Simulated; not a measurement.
# Hg (bcc): the equilibrium volume, part 2 of 2

Aim: the volume at which the pressure of Hg (bcc) vanishes. Whether the element takes this structure at low temperature is a separate question.

DFT r²SCAN, scalar-relativistic, plane waves, PAW (the target; the first runs use scalar-relativistic PBE). Earlier steps stand in the parts before.

### Step 10. Next volume: 26.652 Å³/atom

input.yaml

```yaml
crystal:
  lattice:
    - [-1.8817174364, 1.8817174364, 1.8817174364]
    - [1.8817174364, -1.8817174364, 1.8817174364]
    - [1.8817174364, 1.8817174364, -1.8817174364]
  atoms:
    - { symbol: Hg, position: [0.0, 0.0, 0.0] }
basis:
  ecutwfc: 500
  ecutrho_ratio: 4
kpoints:
  mp_grid: { grid: [12, 12, 12] }
hamiltonian:
  xc: r2scan
scf:
  occupations: { method: gaussian, width: 0.05 }
output:
  forces: true
  stress: true
  eigenvalues: true
```

Started as:

```bash
$ dft run input.yaml --threads 4 --pin off --max-ram 9216MiB --backend cpu --events-out ev --progress --plain --runs-dir out
```

The program printed, cut to the lines that bear on the results:

```text
Warning: RAYON_NUM_THREADS=4 ignored (pool sized by the plan → 4); use --threads N
[...]
Pseudopotentials: kind: paw
Pseudopotential: Hg, paw, valence charge 20, recommended cutoff 500 eV (meta_gga), Hg.paw
Functional definition: r2SCAN
[...]
Crystal: 1 atoms, lattice volume = 26.652 Å³
Basis set: ecut = 500 eV, 675 PW (Γ), exchange–correlation on 96×96×96 points (64 copies of the dense FFT grid, shifted against one another)
Bands: 14, of which v1, the nominal top of the filled ones, is band 10 counted from 1 (9 counted from 0)
Symmetry: 48 space group operations
Space group: Im-3m (ITA 229), of the structure as read, at distance tolerance 3.0e-5 Å
k-points: 72 of 1728
[...]
SCF iter   1: F=—  HF=-13827.830394 eV  |F-HF|=—  |Δ(HF+E_count)|=         —  Δρ=8.29e-3  dr2=2.23e-2  dr2_τ=1.17e-3  ethr=1.77e-3  ⟨swp⟩=5.6  Hψ=5527  notcnv=0
[...]
SCF iter   6: F=-13827.824616 eV  HF=-13827.824616 eV  |F-HF|=1.71e-10  |Δ(HF+E_count)|=   1.06e-8  Δρ=3.33e-6  dr2=1.90e-9  dr2_τ=1.36e-10  ethr=5.00e-10  ⟨swp⟩=5.1  Hψ=4368  notcnv=0
[...]
SCF converged after 6 iterations
Free energy (F): -13827.824616 eV
[...]
E sigma→0 (E₀):  -13827.824325 eV
Entropy (-TS):   -0.000581 eV (-0.581 meV/atom)
Fermi energy:    12.594779 eV
[...]
--- Forces (eV/Å), atoms counted from 1 ---
  atom   1  Hg    -0.00000000    -0.00000000    -0.00000000
[...]
--- Stress (GPa, compression-positive) ---
        0.032250       0.000000      -0.000000
        0.000000       0.032250      -0.000000
        0.000000      -0.000000       0.032250
  P = ⅓ Tr σ = 0.0322 GPa (0.322 kbar)
--- Band table (eV; the first three rows and the last of 72) ---
  k-point 0: bands = ["-104.4691", "-52.2883", "-52.2883", "-52.2883", "4.1743", "5.3136", "5.3136", "5.3136", "6.0322", "6.0322", "27.3271", "27.3271", "27.3271", "27.5554"]
[...]
```

It took 1.7 s on 4 threads of Intel Xeon at 2.70GHz, shared host; peak memory 0.39 GiB.

Read off: volume 26.652 Å³/atom, pressure 0.03 GPa, metallic.

### Step 11. Stepping to 26.733 Å³/atom

input.yaml, as its differences from that of step 10:

```diff
@@ -2,5 +2,5 @@
   lattice:
-    - [-1.8817174364, 1.8817174364, 1.8817174364]
-    - [1.8817174364, -1.8817174364, 1.8817174364]
-    - [1.8817174364, 1.8817174364, -1.8817174364]
+    - [-1.8836423844, 1.8836423844, 1.8836423844]
+    - [1.8836423844, -1.8836423844, 1.8836423844]
+    - [1.8836423844, 1.8836423844, -1.8836423844]
   atoms:
```

Started as:

```bash
$ dft run input.yaml --threads 4 --pin off --max-ram 9216MiB --backend cpu --events-out ev --progress --plain --runs-dir out
```

The program printed, cut to the lines that bear on the results:

```text
Warning: RAYON_NUM_THREADS=4 ignored (pool sized by the plan → 4); use --threads N
[...]
[... 3 set-up lines as earlier in the session ...]
[...]
Crystal: 1 atoms, lattice volume = 26.733 Å³
Basis set: ecut = 500 eV, 675 PW (Γ), exchange–correlation on 96×96×96 points (64 copies of the dense FFT grid, shifted against one another)
Bands: 14, of which v1, the nominal top of the filled ones, is band 10 counted from 1 (9 counted from 0)
[... 2 set-up lines as earlier in the session ...]
k-points: 72 of 1728
[...]
SCF iter   1: F=—  HF=-13827.830422 eV  |F-HF|=—  |Δ(HF+E_count)|=         —  Δρ=8.28e-3  dr2=2.23e-2  dr2_τ=1.15e-3  ethr=1.77e-3  ⟨swp⟩=5.6  Hψ=5527  notcnv=0
[...]
SCF iter   6: F=-13827.824622 eV  HF=-13827.824622 eV  |F-HF|=1.71e-10  |Δ(HF+E_count)|=   1.25e-8  Δρ=3.43e-6  dr2=1.98e-9  dr2_τ=1.47e-10  ethr=5.00e-10  ⟨swp⟩=5.1  Hψ=4368  notcnv=0
[...]
SCF converged after 6 iterations
Free energy (F): -13827.824622 eV
[...]
E sigma→0 (E₀):  -13827.824339 eV
Entropy (-TS):   -0.000566 eV (-0.566 meV/atom)
Fermi energy:    12.543617 eV
[...]
--- Forces (eV/Å), atoms counted from 1 ---
  atom   1  Hg    -0.00000000    -0.00000000     0.00000000
[...]
--- Stress (GPa, compression-positive) ---
       -0.003000      -0.000000       0.000000
       -0.000000      -0.003000      -0.000000
       -0.000000      -0.000000      -0.003000
  P = ⅓ Tr σ = -0.0030 GPa (-0.030 kbar)
--- Band table (eV; the first three rows and the last of 72) ---
  k-point 0: bands = ["-104.5164", "-52.3357", "-52.3357", "-52.3357", "4.1431", "5.2688", "5.2688", "5.2688", "5.9829", "5.9829", "27.2647", "27.2647", "27.2647", "27.4618"]
[...]
```

Run time: 1.6 s. Hardware: 4 threads of Intel Xeon at 2.70GHz, shared host; peak memory 0.39 GiB.

In short: volume 26.733 Å³/atom, pressure 0.00 GPa, metallic.

### Step 12. Pressure against volume so far

```
step   level      mesh  relaxed  volume (Å³/atom)  pressure (GPa)
   2     PBE     8×8×8  nothing            22.994            7.19
   3     PBE     8×8×8  nothing            24.096            4.59
   4     PBE     8×8×8  nothing            26.988            1.23
   5     PBE     8×8×8  nothing            28.706           -0.03
   6  r²SCAN  12×12×12  nothing            28.706           -0.91
   7  r²SCAN  12×12×12  nothing            28.533           -0.81
   8  r²SCAN  12×12×12  nothing            27.206           -0.32
   9  r²SCAN  12×12×12  nothing            26.503            0.09
  10  r²SCAN  12×12×12  nothing            26.652            0.03
  11  r²SCAN  12×12×12  nothing            26.733            0.00
```

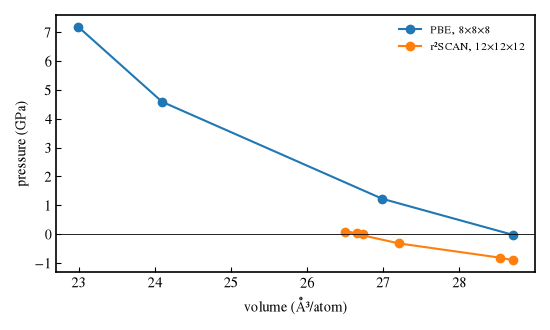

Pressure against volume, run by run.

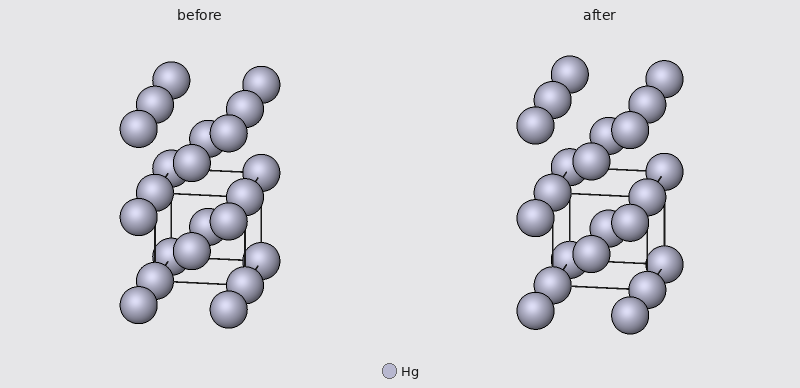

The structure before (left) and after (right), at one scale. Drawn in the start's conventional cell.

How the cell compares, before and after:

| cell as typed | before | after | change |
| --- | --- | --- | --- |
| a (Å) | 3.103 | 3.263 | +5.2 % |
| b (Å) | 3.103 | 3.263 | +5.2 % |
| c (Å) | 3.103 | 3.263 | +5.2 % |
| volume (Å³/atom) | 22.994 | 26.733 | +16.3 % |
| shortest distance (Å) | 3.103 | 3.263 | +5.2 % |
| space group | Im-3m | Im-3m | same |

### Step 13. Outcome

What follows sums up all 2 parts. Changes of volume or cell count from the first structure of part 1.

```
         quantity                                                                      value
           volume                                                             26.733 Å³/atom
         pressure                                                                   0.00 GPa
conventional cell  a = 3.767 Å, b = 3.767 Å, c = 3.767 Å, α = 90.00°, β = 90.00°, γ = 90.00°
  gap on the mesh                                                               none (metal)
```

What this shows: From the first run shown, the volume went from 22.99 to 26.73 Å³/atom (+16.3 %) in 10 runs, where the pressure is zero within 0.01 GPa. r²SCAN puts the volume about 7 % below the PBE estimate, which also had a coarser mesh. Spin–orbit coupling is left out, though the cell holds Hg; in elements this heavy it can shift levels and gaps by tenths of an eV.
